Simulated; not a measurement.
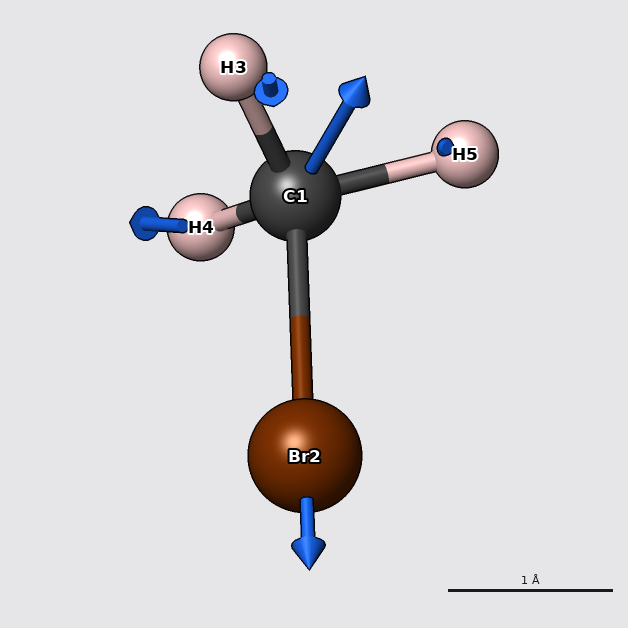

Arrows show the forces on the atoms, 0.2 Å of arrow for 1 eV/Å; forces under a tenth of the largest aren't drawn. Level of theory: r2SCAN-D4/def2-TZVPP.

Question: On which atom is the force largest, and how large is it?

Answer: On C1: 4.41 eV/Å.

Question: Along which bond is the force strongest?

Answer: C1–H4, now 1.014 Å: the forces push its atoms apart, so a first step downhill lengthens it.

List the force components in the frame of the picture (x right, y up, z towards the viewer), in eV/Å.

```json
{"atom": "C1", "Fx": "1.67", "Fy": "2.86", "Fz": "2.90"}
{"atom": "Br2", "Fx": "0.09", "Fy": "−2.17", "Fz": "1.31"}
{"atom": "H3", "Fx": "0.16", "Fy": "−0.90", "Fz": "−1.39"}
{"atom": "H4", "Fx": "−1.66", "Fy": "0.11", "Fz": "−2.43"}
{"atom": "H5", "Fx": "−0.26", "Fy": "0.09", "Fz": "−0.39"}
```

The r2SCAN-D4/def2-TZVPP run behind this (5 atoms in its input) needed 1.1 s on 4 threads (processor not recorded). The program was a development build.
